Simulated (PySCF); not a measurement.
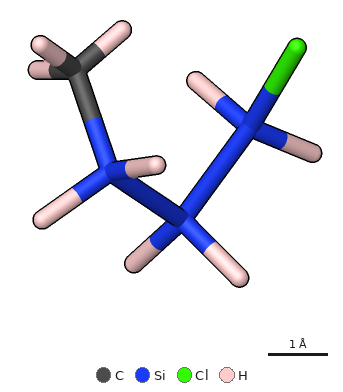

This is the input geometry for a relaxation of CH₉ClSi₃. Style: stick. Shown from a free direction.

The start comes from GFN2-xTB. Its atoms were then displaced at random by about 0.01 Å.

Method: PySCF 2.14.0, density-fitted response routines, PBE0-D3(BJ)/def2-SVP geometry optimisation, gas phase.

```xyz
14

C    -1.8026    0.6348    0.7178
Si   -1.4086   -0.7727   -0.4694
Si    0.7920   -0.5663   -1.1606
Si    2.2890    0.4338    0.3634
Cl    1.8345   -0.3033    2.2159
H    -1.1851    0.6468    1.5880
H    -2.8407    0.5994    1.0609
H    -1.6795    1.6321    0.2276
H    -1.6647   -2.0247    0.2594
H    -2.3608   -0.7325   -1.5755
H     1.3455   -1.8825   -1.5239
H     0.9298    0.2187   -2.3895
H     2.0690    1.8934    0.4809
H     3.6751    0.2080    0.1971
```

Question: What does the optimiser find from here?

Answer: After 8 geometry steps the energy has fallen by 6.50 kcal/mol. Cl5 moves most after the best rigid fit: 0.40 Å. Largest moves by element: Cl 0.40 Å, H 0.38 Å, Si 0.17 Å, C 0.15 Å. Among the contacts that change: Si4–H14 1.414 → 1.492 Å, Si4–Cl5 2.045 → 2.090 Å, Si2–H10 1.460 → 1.498 Å, Si2–Si3 2.316 → 2.350 Å. Among the angles between lasting bonds that change: Si2–Si3–Si4 116.6° → 106.0°, Si3–Si2–H9 112.9° → 107.9°, H11–Si3–H12 103.7° → 108.5°. Cost: 73 s on 1 thread of Arm Neoverse V1 (shared host).

The structure at the end:

```xyz
14

C    -1.7543    0.7669    0.6597
Si   -1.3375   -0.7582   -0.3627
Si    0.8215   -0.5554   -1.2695
Si    2.1488    0.3680    0.4240
Cl    1.6550   -0.6625    2.1739
H    -1.0452    0.8715    1.4952
H    -2.7683    0.6847    1.0804
H    -1.7104    1.6807    0.0476
H    -1.3672   -1.9891    0.4857
H    -2.3241   -0.9383   -1.4750
H     1.3843   -1.8824   -1.6719
H     0.8496    0.3542   -2.4605
H     1.8197    1.8079    0.6460
H     3.6207    0.2370    0.2195
```

The end point in the same view:

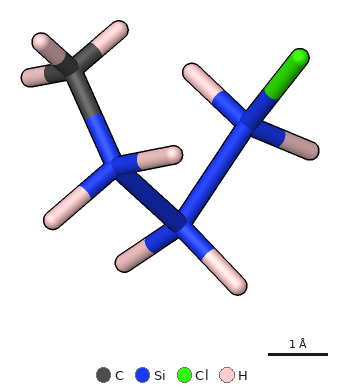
